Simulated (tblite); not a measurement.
# Run report: C₇H₈GeO₂, geometry relaxation (part 1 of 4)

C₇H₈GeO₂, SMILES O=[C](O)[GeH2][c]1ccccc1, computed with GFN2-xTB geometry optimisation, gas phase (tblite 0.8.0).

It belongs to a series of runs on one base structure; here: H on Ge replaced by Ph.

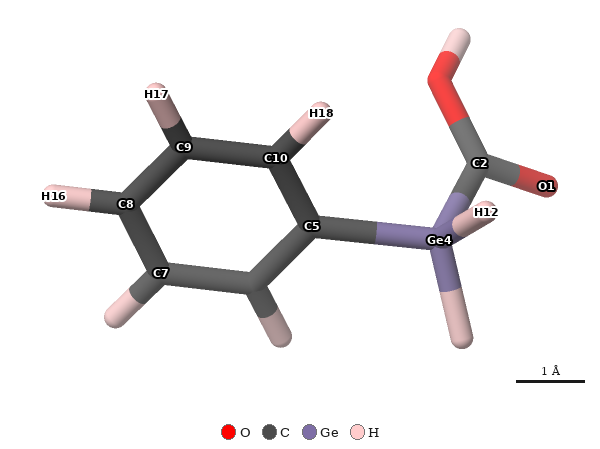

**Figure 1.** The structure as given in the input (stick view, seen at a tilt; atoms are numbered from 1 in the order of the input). Sticks mark near contacts.

### Input file
```
{"job": {"kind": "relax", "xc": "GFN2-xTB", "basis": "xTB"}, "charge": 0, "multiplicity": 1}
O      3.915900     0.101000    -1.046200
C      2.872500     0.126900    -0.331500
O      2.735600     1.092500     0.662200
Ge     1.536700    -1.223200    -0.543400
C     -0.187900    -0.480000    -0.136100
C     -0.963000     0.079100    -1.173400
C     -2.197800     0.660100    -0.883700
C     -2.659200     0.690600     0.442400
C     -1.885400     0.137300     1.467800
C     -0.654000    -0.438300     1.182000
H      3.428500     1.808900     0.792300
H      1.821800    -2.403200     0.442300
H      1.551300    -1.753600    -1.983400
H     -0.595500     0.066100    -2.195000
H     -2.799300     1.092700    -1.672800
H     -3.627500     1.134900     0.674900
H     -2.248500     0.171400     2.490500
H     -0.053200    -0.856700     1.979600
```

The first line tells a small driver script what to run in tblite; the rest is the geometry in Å.

Run as:
```bash
OMP_NUM_THREADS=1 python <driver script> task.json out
```

### What the program printed
```
step      E/eV     max force
  0    -791.17998    5.418
  1    -791.38584    5.281
  2    -791.54894    0.928
  3    -791.57718    0.573
  4    -791.62950    0.643
  5    -791.64868    0.448
  6    -791.66640    0.242
  7    -791.67275    0.247
  8    -791.67795    0.206
  9    -791.68033    0.124
 10    -791.68201    0.102
 11    -791.68328    0.087
 12    -791.68484    0.116
 13    -791.68627    0.104
 14    -791.68714    0.060
 15    -791.68759    0.061
 16    -791.68791    0.059
 17    -791.68821    0.038
 18    -791.68842    0.034
 19    -791.68856    0.032
 20    -791.68868    0.036
 21    -791.68881    0.032
 22    -791.68894    0.028
 23    -791.68906    0.033
 24    -791.68920    0.048
 25    -791.68936    0.052
 26    -791.68954    0.037
 27    -791.68968    0.035
 28    -791.68978    0.024
 29    -791.68987    0.025
 30    -791.68995    0.026
 31    -791.69002    0.023
 32    -791.69008    0.019
 33    -791.69014    0.021
 34    -791.69021    0.025
 35    -791.69030    0.027
 36    -791.69040    0.030
 37    -791.69051    0.032
 38    -791.69061    0.029
 39    -791.69072    0.026
 40    -791.69084    0.031
 41    -791.69097    0.043
 42    -791.69113    0.050
 43    -791.69130    0.047
 44    -791.69147    0.034
 45    -791.69165    0.033
 46    -791.69187    0.046
 47    -791.69213    0.060
 48    -791.69241    0.062
 49    -791.69265    0.054
 50    -791.69284    0.042
 51    -791.69296    0.037
 52    -791.69306    0.026
 53    -791.69315    0.030
 54    -791.69324    0.049
 55    -791.69328    0.102
 56    -791.69352    0.057
 57    -791.69378    0.053
 58    -791.69427    0.033
 59    -791.69441    0.083
 60    -791.69463    0.037
 61    -791.69494    0.065
 62    -791.69557    0.055
 63    -791.69610    0.073
 64    -791.69648    0.059
 65    -791.69681    0.083
 66    -791.69696    0.193
 67    -791.69734    0.043
 68    -791.69757    0.036
 69    -791.69816    0.033
 70    -791.69858    0.043
 71    -791.69897    0.120
 72    -791.69930    0.042
 73    -791.69955    0.030
 74    -791.69979    0.026
 75    -791.70005    0.048
 76    -791.70021    0.051
 77    -791.70032    0.092
 78    -791.70043    0.069
 79    -791.70053    0.067
 80    -791.70062    0.044
 81    -791.70068    0.040
 82    -791.70075    0.034
 83    -791.70086    0.026
 84    -791.70100    0.026
 85    -791.70112    0.054
 86    -791.70119    0.040
 87    -791.70129    0.042
 88    -791.70136    0.053
 89    -791.70144    0.041
 90    -791.70151    0.036
 91    -791.70165    0.036
 92    -791.70180    0.035
 93    -791.70194    0.019
 94    -791.70195    0.115
 95    -791.70208    0.029
 96    -791.70213    0.014
 97    -791.70222    0.074
 98    -791.70229    0.025
 99    -791.70231    0.014
100    -791.70233    0.013
101    -791.70235    0.013
102    -791.70238    0.010
```

### Trajectory as extended XYZ (Å, eV, eV/Å), 45 of the 103 frames kept, from step=0 to step=102
```
18
Properties=species:S:1:pos:R:3:forces:R:3 step=0 energy=-791.17998
O     3.9159    0.1010   -1.0462   -3.3640   0.2410   2.2550
C     2.8725    0.1269   -0.3315    4.8670   2.2500  -0.7780
O     2.7356    1.0925    0.6622    0.0160  -0.8340  -0.9780
Ge    1.5367   -1.2232   -0.5434   -0.5270  -1.4100   0.0500
C    -0.1879   -0.4800   -0.1361   -0.9150   0.4930  -0.1460
C    -0.9630    0.0791   -1.1734   -0.2790   0.0320   0.8670
C    -2.1978    0.6601   -0.8837    0.2240  -0.1840   0.6700
C    -2.6592    0.6906    0.4424    0.3610  -0.2280  -0.2520
C    -1.8854    0.1373    1.4678   -0.1650   0.2110  -0.3880
C    -0.6540   -0.4383    1.1820   -0.3380   0.2240  -0.4630
H     3.4285    1.8089    0.7923   -0.5650  -1.3050  -0.7010
H     1.8218   -2.4032    0.4423    0.0280   0.5560  -0.4610
H     1.5513   -1.7536   -1.9834    0.2250   0.2200   0.4640
H    -0.5955    0.0661   -2.1950   -0.0130  -0.0650   0.1470
H    -2.7993    1.0927   -1.6728    0.0580  -0.0460   0.0680
H    -3.6275    1.1349    0.6749    0.3290  -0.1250  -0.1040
H    -2.2485    0.1714    2.4905    0.0590  -0.0180  -0.1740
H    -0.0532   -0.8567    1.9796   -0.0020  -0.0140  -0.0770
18
Properties=species:S:1:pos:R:3:forces:R:3 step=2 energy=-791.54894
O     3.8964    0.1079   -1.0325   -0.2170   0.4810   0.4250
C     2.9235    0.1687   -0.3165    0.8300  -0.1870  -0.3700
O     2.7367    1.0766    0.6422   -0.2560  -0.0690   0.0120
Ge    1.5272   -1.2485   -0.5394   -0.0070  -0.0130   0.2210
C    -0.2053   -0.4718   -0.1384   -0.0530  -0.0800   0.0530
C    -0.9690    0.0806   -1.1589   -0.1190   0.1020  -0.1130
C    -2.1950    0.6577   -0.8719   -0.1300   0.1020  -0.0320
C    -2.6538    0.6866    0.4383   -0.1030  -0.0010   0.0520
C    -1.8883    0.1415    1.4610   -0.0270   0.0590   0.0350
C    -0.6617   -0.4336    1.1741   -0.1510   0.0640   0.0650
H     3.4157    1.7793    0.7765   -0.1020  -0.6020  -0.4350
H     1.8222   -2.3913    0.4316    0.0170   0.2100  -0.2460
H     1.5567   -1.7492   -1.9730    0.1840   0.0900   0.2830
H    -0.5969    0.0646   -2.1889   -0.1190  -0.0450   0.3720
H    -2.7968    1.0908   -1.6696    0.1400  -0.1070   0.2050
H    -3.6190    1.1316    0.6721    0.2250  -0.0860  -0.0950
H    -2.2470    0.1711    2.4856    0.0290   0.0030  -0.1770
H    -0.0543   -0.8563    1.9760   -0.1430   0.0800  -0.2560
18
Properties=species:S:1:pos:R:3:forces:R:3 step=5 energy=-791.64868
O     3.9273    0.1628   -1.0202    0.3830   0.2320  -0.0180
C     2.9589    0.1517   -0.3180   -0.3660  -0.1640   0.0120
O     2.7052    1.0532    0.6345   -0.0320  -0.2780  -0.1010
Ge    1.5275   -1.2424   -0.5191    0.0880   0.2960  -0.1160
C    -0.2177   -0.4753   -0.1361    0.0770   0.0370  -0.0250
C    -0.9807    0.0867   -1.1505    0.0770  -0.0980   0.1480
C    -2.2006    0.6624   -0.8650    0.0510  -0.0570   0.0590
C    -2.6567    0.6840    0.4395    0.0090   0.0370  -0.0070
C    -1.8931    0.1489    1.4593   -0.0650  -0.0010   0.0060
C    -0.6763   -0.4266    1.1707    0.0810  -0.0580  -0.0400
H     3.4099    1.7188    0.7288    0.0250  -0.0510  -0.1040
H     1.8255   -2.3728    0.4079    0.0640  -0.1430   0.1010
H     1.5787   -1.7393   -1.9395    0.1140   0.0090   0.0910
H    -0.6067    0.0597   -2.1603    0.0290  -0.0030  -0.1950
H    -2.7900    1.0850   -1.6562   -0.1680   0.1180  -0.1500
H    -3.6056    1.1272    0.6644   -0.3000   0.1370   0.0600
H    -2.2474    0.1724    2.4740   -0.0980   0.0370   0.1730
H    -0.0669   -0.8502    1.9541    0.0290  -0.0490   0.1060
18
Properties=species:S:1:pos:R:3:forces:R:3 step=7 energy=-791.67275
O     3.9502    0.1962   -1.0092   -0.0130  -0.0180   0.0860
C     2.9637    0.1377   -0.3264    0.1200   0.1540  -0.1510
O     2.6923    1.0300    0.6273    0.0770  -0.0850   0.0110
Ge    1.5330   -1.2261   -0.5176    0.0740  -0.1040  -0.0400
C    -0.2159   -0.4750   -0.1344    0.0640   0.0920   0.0070
C    -0.9812    0.0846   -1.1448    0.0170  -0.0160  -0.0930
C    -2.2019    0.6625   -0.8629   -0.0660   0.0010  -0.0140
C    -2.6617    0.6871    0.4412   -0.0450   0.0550   0.0150
C    -1.8966    0.1501    1.4608   -0.1050   0.0020   0.0320
C    -0.6793   -0.4265    1.1691    0.0450  -0.0470   0.1060
H     3.4073    1.6912    0.7045   -0.1070  -0.0600  -0.0130
H     1.8305   -2.3730    0.4042    0.0400  -0.0120   0.0440
H     1.5940   -1.7352   -1.9227    0.0790  -0.0330  -0.0730
H    -0.6095    0.0577   -2.1587    0.0050   0.0030  -0.1100
H    -2.7953    1.0883   -1.6575   -0.0350   0.0250  -0.0180
H    -3.6156    1.1325    0.6645   -0.1340   0.0670   0.0330
H    -2.2529    0.1750    2.4786   -0.0380   0.0190   0.0590
H    -0.0699   -0.8509    1.9523    0.0220  -0.0430   0.1200
18
Properties=species:S:1:pos:R:3:forces:R:3 step=9 energy=-791.68033
O     3.9605    0.2040   -1.0044    0.0640  -0.0170  -0.0530
C     2.9664    0.1408   -0.3361    0.0850   0.0120  -0.0570
O     2.6924    1.0180    0.6267   -0.0180   0.0000   0.0510
Ge    1.5393   -1.2263   -0.5204    0.0130  -0.1070   0.0060
C    -0.2112   -0.4694   -0.1325   -0.0320   0.0650   0.0160
C    -0.9811    0.0833   -1.1477   -0.0100   0.0240  -0.0140
C    -2.2046    0.6618   -0.8638   -0.0640   0.0180   0.0210
C    -2.6672    0.6920    0.4428    0.0070  -0.0120   0.0080
C    -1.9011    0.1491    1.4632   -0.0650   0.0230  -0.0050
C    -0.6792   -0.4280    1.1734   -0.0060   0.0150   0.0320
H     3.4017    1.6828    0.6984   -0.0430   0.0100   0.0410
H     1.8346   -2.3747    0.4069    0.0370   0.0400   0.0060
H     1.6030   -1.7367   -1.9233    0.0590  -0.0530  -0.0950
H    -0.6098    0.0574   -2.1661   -0.0360   0.0000   0.0290
H    -2.7995    1.0912   -1.6595    0.0260  -0.0290   0.0470
H    -3.6266    1.1382    0.6665    0.0430  -0.0040  -0.0090
H    -2.2573    0.1771    2.4841   -0.0070   0.0020  -0.0410
H    -0.0690   -0.8541    1.9602   -0.0540   0.0130   0.0160
18
Properties=species:S:1:pos:R:3:forces:R:3 step=12 energy=-791.68484
O     3.9745    0.2088   -1.0076   -0.0080   0.0190  -0.0140
C     2.9763    0.1414   -0.3459   -0.0100  -0.0780   0.0310
O     2.6918    1.0077    0.6276    0.0320  -0.0440  -0.0820
Ge    1.5434   -1.2342   -0.5239   -0.0200   0.0900  -0.0700
C    -0.2109   -0.4604   -0.1294    0.0250  -0.0390  -0.0110
C    -0.9840    0.0864   -1.1471    0.0210   0.0010   0.0660
C    -2.2092    0.6616   -0.8617    0.0310  -0.0020   0.0110
C    -2.6708    0.6938    0.4441    0.0070  -0.0150  -0.0030
C    -1.9070    0.1496    1.4638    0.0260   0.0080  -0.0020
C    -0.6823   -0.4251    1.1772    0.0120   0.0180  -0.0410
H     3.3930    1.6794    0.7008   -0.0170   0.0350   0.0700
H     1.8426   -2.3721    0.4103    0.0370  -0.0020   0.0230
H     1.6163   -1.7444   -1.9338    0.0240  -0.0380   0.0040
H    -0.6149    0.0573   -2.1663   -0.0320   0.0070   0.0400
H    -2.8010    1.0903   -1.6566   -0.0350   0.0010  -0.0140
H    -3.6283    1.1413    0.6667   -0.0050   0.0100   0.0030
H    -2.2621    0.1787    2.4835   -0.0320  -0.0040   0.0060
H    -0.0760   -0.8539    1.9666   -0.0560   0.0300  -0.0170
18
Properties=species:S:1:pos:R:3:forces:R:3 step=14 energy=-791.68714
O     3.9826    0.2127   -1.0112   -0.0360  -0.0180  -0.0060
C     2.9838    0.1362   -0.3509    0.0110  -0.0080   0.0050
O     2.6931    0.9992    0.6237    0.0090  -0.0150  -0.0280
Ge    1.5447   -1.2345   -0.5305    0.0210   0.0410  -0.0310
C    -0.2094   -0.4572   -0.1278    0.0300  -0.0490  -0.0170
C    -0.9848    0.0890   -1.1429    0.0170  -0.0090   0.0100
C    -2.2108    0.6619   -0.8596    0.0180   0.0120  -0.0070
C    -2.6728    0.6938    0.4449   -0.0120   0.0170   0.0000
C    -1.9092    0.1508    1.4640    0.0170   0.0130   0.0030
C    -0.6840   -0.4216    1.1771    0.0200  -0.0070  -0.0100
H     3.3858    1.6797    0.7078   -0.0210  -0.0130   0.0360
H     1.8505   -2.3693    0.4135    0.0110   0.0390  -0.0240
H     1.6267   -1.7526   -1.9409   -0.0030  -0.0190   0.0520
H    -0.6209    0.0577   -2.1625   -0.0010   0.0100  -0.0010
H    -2.8037    1.0890   -1.6547   -0.0270  -0.0020  -0.0170
H    -3.6283    1.1436    0.6667   -0.0400   0.0140   0.0130
H    -2.2673    0.1792    2.4825   -0.0160  -0.0110   0.0150
H    -0.0849   -0.8513    1.9692    0.0020   0.0070   0.0100
18
Properties=species:S:1:pos:R:3:forces:R:3 step=16 energy=-791.68791
O     3.9834    0.2125   -1.0132    0.0070  -0.0260  -0.0250
C     2.9860    0.1340   -0.3520    0.0020   0.0220  -0.0150
O     2.6936    0.9962    0.6214   -0.0220   0.0030   0.0260
Ge    1.5463   -1.2322   -0.5339    0.0200  -0.0120   0.0170
C    -0.2076   -0.4591   -0.1282   -0.0120  -0.0060  -0.0040
C    -0.9840    0.0892   -1.1413   -0.0120   0.0010  -0.0150
C    -2.2105    0.6629   -0.8593   -0.0030   0.0100   0.0030
C    -2.6739    0.6947    0.4452   -0.0050   0.0200   0.0030
C    -1.9089    0.1520    1.4641   -0.0010   0.0100  -0.0050
C    -0.6834   -0.4209    1.1763   -0.0010  -0.0060   0.0130
H     3.3828    1.6793    0.7120   -0.0080  -0.0210   0.0170
H     1.8534   -2.3661    0.4129    0.0060   0.0480  -0.0330
H     1.6293   -1.7561   -1.9400   -0.0050  -0.0200   0.0250
H    -0.6226    0.0585   -2.1614    0.0100   0.0070  -0.0130
H    -2.8057    1.0884   -1.6549    0.0050  -0.0140   0.0030
H    -3.6303    1.1448    0.6674   -0.0080  -0.0030   0.0040
H    -2.2695    0.1786    2.4828    0.0080  -0.0120  -0.0130
H    -0.0872   -0.8502    1.9704    0.0190  -0.0010   0.0110
18
Properties=species:S:1:pos:R:3:forces:R:3 step=19 energy=-791.68856
O     3.9846    0.2102   -1.0170    0.0040   0.0110   0.0080
C     2.9877    0.1345   -0.3549   -0.0200   0.0080  -0.0170
O     2.6924    0.9931    0.6213    0.0020  -0.0080  -0.0010
Ge    1.5487   -1.2306   -0.5355   -0.0280   0.0160   0.0020
C    -0.2076   -0.4607   -0.1286   -0.0150   0.0200   0.0040
C    -0.9845    0.0894   -1.1411   -0.0070   0.0010  -0.0050
C    -2.2106    0.6645   -0.8586   -0.0040  -0.0050   0.0010
C    -2.6748    0.6974    0.4457    0.0110   0.0000  -0.0010
C    -1.9086    0.1538    1.4635    0.0000  -0.0070  -0.0020
C    -0.6832   -0.4208    1.1766   -0.0050   0.0000  -0.0010
H     3.3794    1.6769    0.7182    0.0080  -0.0090   0.0140
H     1.8571   -2.3589    0.4098    0.0170  -0.0020   0.0150
H     1.6312   -1.7620   -1.9370   -0.0060  -0.0190   0.0000
H    -0.6231    0.0598   -2.1617    0.0040   0.0020   0.0000
H    -2.8069    1.0864   -1.6550    0.0070  -0.0020  -0.0020
H    -3.6326    1.1455    0.6683    0.0130  -0.0060  -0.0010
H    -2.2704    0.1769    2.4817    0.0110  -0.0020  -0.0040
H    -0.0875   -0.8492    1.9725    0.0060   0.0030  -0.0100
18
Properties=species:S:1:pos:R:3:forces:R:3 step=21 energy=-791.68881
O     3.9856    0.2100   -1.0179   -0.0170   0.0200   0.0180
C     2.9871    0.1357   -0.3579   -0.0070  -0.0010  -0.0040
O     2.6919    0.9912    0.6216    0.0070  -0.0040  -0.0150
Ge    1.5474   -1.2290   -0.5357   -0.0180   0.0100  -0.0190
C    -0.2091   -0.4594   -0.1284    0.0120   0.0020  -0.0040
C    -0.9855    0.0896   -1.1416    0.0070   0.0010   0.0020
C    -2.2110    0.6648   -0.8584    0.0000  -0.0040  -0.0090
C    -2.6744    0.6985    0.4459    0.0030  -0.0120  -0.0060
C    -1.9086    0.1540    1.4631    0.0030  -0.0080   0.0080
C    -0.6836   -0.4208    1.1770    0.0060   0.0030  -0.0130
H     3.3786    1.6748    0.7221    0.0100  -0.0120   0.0130
H     1.8603   -2.3556    0.4096    0.0140  -0.0040   0.0230
H     1.6315   -1.7662   -1.9358   -0.0120  -0.0110   0.0060
H    -0.6230    0.0607   -2.1620   -0.0020   0.0010   0.0050
H    -2.8067    1.0854   -1.6551   -0.0100   0.0110  -0.0130
H    -3.6323    1.1453    0.6686    0.0020   0.0040   0.0020
H    -2.2698    0.1760    2.4807   -0.0020   0.0030   0.0200
H    -0.0870   -0.8485    1.9725    0.0020   0.0020  -0.0130
```

The GFN2-xTB geometry optimisation behind this (18 atoms in its input) took 1.4 s of wall time on one thread of Arm Neoverse N1, with a peak memory of 0.18 GiB. The host was shared with other jobs, which can slow a run.
